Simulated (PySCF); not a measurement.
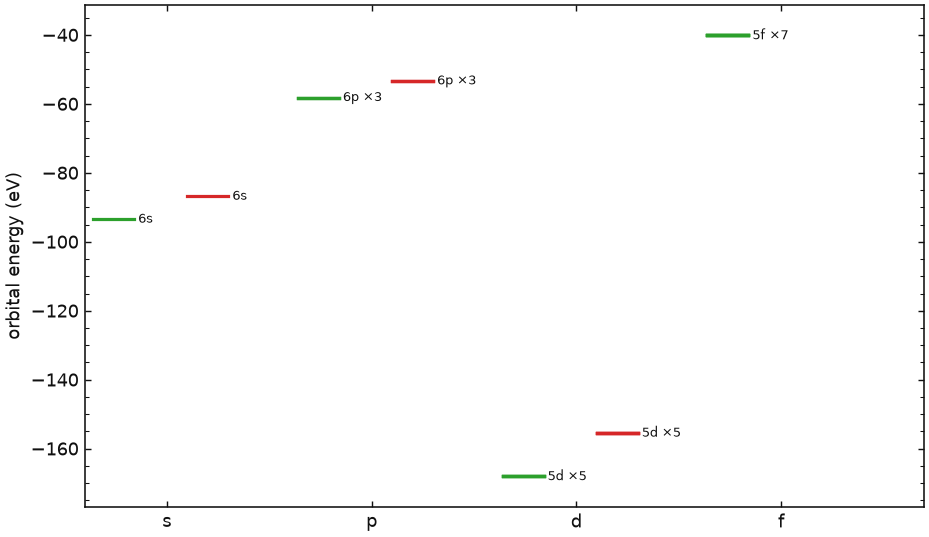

Figure 1. Orbital energies of the mean field, from the top down to −168.0 eV, by angular momentum, α spin at the left of each column and β at the right; ×n counts the orbitals under one label. The highest filled orbital is 5f α at −40.1 eV, the lowest empty one s α at −18.8 eV.

## Cm³⁺: atomic calculation

- system: Cm³⁺, configuration 1s2 2s2 2p6 3s2 3p6 3d10 4s2 4p6 4d10 4f14 5s2 5p6 5d10 5f7 6s2 6p6, multiplicity 8.
- method: unrestricted HF, ANO-RCC-VTZP, spin-free X2C-1e, Gaussian nucleus (PySCF)

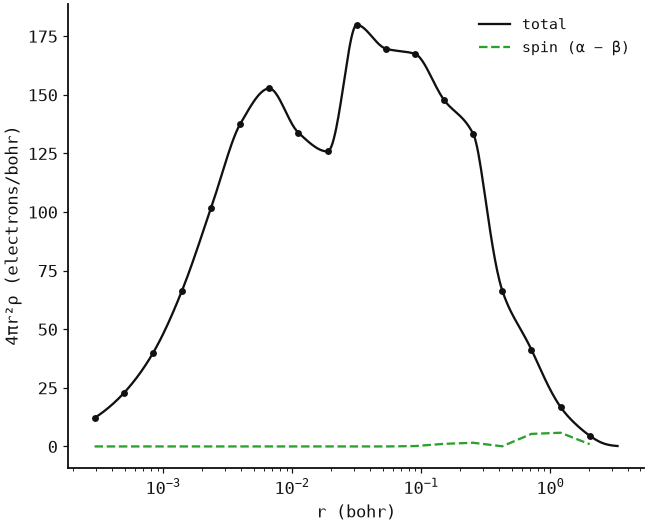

Figure 2. Spherically averaged radial density 4πr²ρ of the mean field and its spin part; markers are the stored points, which are sparse, and the line is a monotone interpolation between them. The largest stored value is 180 electrons/bohr at r = 0.031 bohr. Root-mean-square radii of the shells: 5s 0.654, 5p 0.733, 5d 0.862, 5f 1.28, 6s 1.45, 6p 1.75 bohr.

Input and output of the run follow.

## Input
```python
from pyscf import gto, scf, dft, mp, cc
import basis_set_exchange as bse
mol = gto.M(atom="Cm 0 0 0", charge=3, spin=7, symmetry="D2h",
            basis=gto.basis.parse(bse.get_basis("ANO-RCC-VTZP", elements=["Cm"], fmt="nwchem")),
            nucmod="G")
mf = scf.UHF(mol).sfx2c1e()
mf.irrep_nelec = {'Ag': (12, 12), 'B1g': (3, 3), 'B2g': (3, 3), 'B3g': (3, 3), 'Au': (2, 1), 'B1u': (9, 7), 'B2u': (9, 7), 'B3u': (9, 7)}
mf.kernel()
```

The script is an equivalent of what the driver set up; the driver started from orbitals of its own, so the log can be shorter than this script's would be, and it computed the properties (radii, ⟨L²⟩, response) afterwards. It held the occupations shell by shell, which the script's counts by irreducible representation don't always enforce.

## Output (extracts)
```
damping factor = 0
level_shift factor = 0
DIIS = <class 'pyscf.scf.diis.CDIIS'>
diis_start_cycle = 1
diis_space = 10
diis_damp = 0
SCF conv_tol = 1e-09
SCF conv_tol_grad = None
number electrons alpha = 50  beta = 43
cycle= 1 E= -31223.4007827535  delta_E= -1.82e-11  |g|= 8.24e-07  |ddm|= 1.82e-06
converged SCF energy = -31223.4007827535  <S^2> = 15.759684  2S+1 = 8.0024207
```

## Key numbers

```tsv
quantity	value
outcome	converged
total energy	−31223.4008 hartree
⟨S²⟩	15.760
static polarisability	7.96 bohr³
C₆ of the like pair	57.0 hartree bohr⁶
SCF iterations	1
hardware	1 CPU thread, shared host
CPU time	31 s (integrals apart)
```

## Remarks

Radii and densities are those of the two-component orbitals, without the picture-change correction, so the innermost s shells come out slightly too small (about 1 % for 1s near Z = 40, more for heavier atoms).
